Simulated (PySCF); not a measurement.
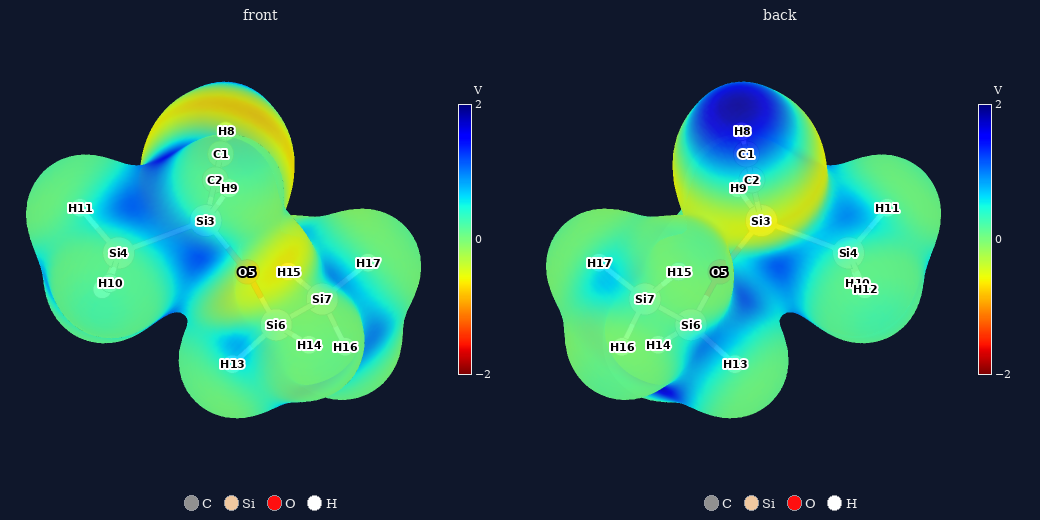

Figure 1: C2H10OSi4. The electrostatic potential painted on the density surface at 0.002 e/bohr³, seen from the front and from behind; the colour scale runs from red (negative) to blue (positive).

Geometry: GFN2-xTB.

Method: PySCF 2.14.0, wB97X-D/def2-SVPD, SCF density, gas phase.

```xyz
17

C    -0.9386    2.7120    0.9542
C    -1.0694    1.5171    0.9969
Si   -1.2759   -0.3314    1.0266
Si   -2.7132   -1.0746   -0.6142
O     0.1930   -0.9887    0.7714
Si    1.6140   -1.2412    0.0259
Si    2.8467    0.6975    0.1033
H    -0.8250    3.7583    0.9250
H    -1.5413   -0.6879    2.4276
H    -2.9339   -2.5259   -0.5687
H    -4.0283   -0.4429   -0.4565
H    -2.2617   -0.7772   -1.9799
H     1.2694   -1.7027   -1.3289
H     2.1494   -2.3938    0.7595
H     2.1624    1.8664   -0.4638
H     4.0919    0.5372   -0.6599
H     3.2535    1.0899    1.4581
```

> Which sites attract a positive test charge, and which a negative one?

A positive charge is drawn to the negative regions and a negative charge to the positive ones. The most negative region (about −0.7 V) lies over C1 and C2, the most positive (about +1.7 V) over Si6 and H8.

Cost: the TDDFT wB97X-D/def2-SVPD run behind this (17 atoms in its input) took 85 s of wall time on one thread of Arm Neoverse V1, with a peak memory of 1.1 GiB. The host was shared with other jobs.
